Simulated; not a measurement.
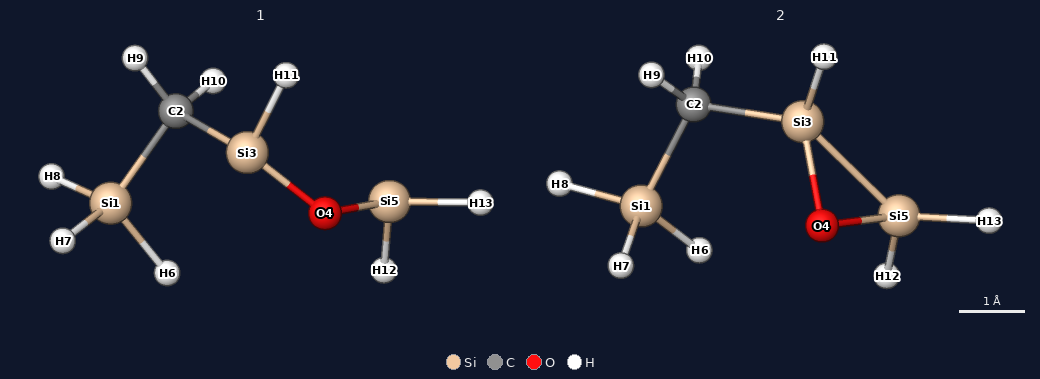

Two geometries of CH8OSi3, drawn at one scale. One is the start of a relaxation, the other its converged end. The picture is a ball-and-stick view, seen from a free direction.

These are results of an electronic-structure code, RKS PBE0/def2-SVP, not measurements. Settings: no spin polarisation; force threshold 0.015 eV/Å; at most 40 steps.

> Which of the two is the end point?

Structure 2 is the relaxed one. The run was meant to prepare an end point of a later path (inversion) calculation, from a guessed geometry; whether the relaxed structure still is that end point isn't judged here. Si3 moves most after the best rigid fit: 0.94 Å. Largest moves by element: Si 0.94 Å, H 0.72 Å, O 0.49 Å, C 0.11 Å. Among the contacts that change: Si3–Si5 2.818 → 2.214 Å, Si3–O4 1.574 → 1.721 Å, O4–Si5 1.583 → 1.724 Å, Si1–C2 1.822 → 1.890 Å. New bonds form: Si3–Si5 (2.82 → 2.21 Å). Bond angles that change, for instance: Si3–O4–Si5 126.3° → 80.0°, Si1–C2–Si3 104.8° → 114.0°, O4–Si3–H11 106.2° → 112.9°. The energy falls by 3.588 eV in 19 accepted moves (20 points after the start). Largest force component: 4.9 eV/Å at the start, 0.014 eV/Å at the end. The line search rejected the trial step at point 11 of the run, counted from 0.

Run time: the PBE0/def2-SVP relaxation behind this (13 atoms in its input) took 64 s of wall time on 2 threads of Intel Xeon Platinum 8375C (Ice Lake), with a peak memory of 0.32 GiB. Command: `dft run input.yaml --threads 2 --pin off --max-ram 3072MiB --backend cpu --events-out ev --progress --plain --runs-dir out`. The host was shared, and the program was a development build.
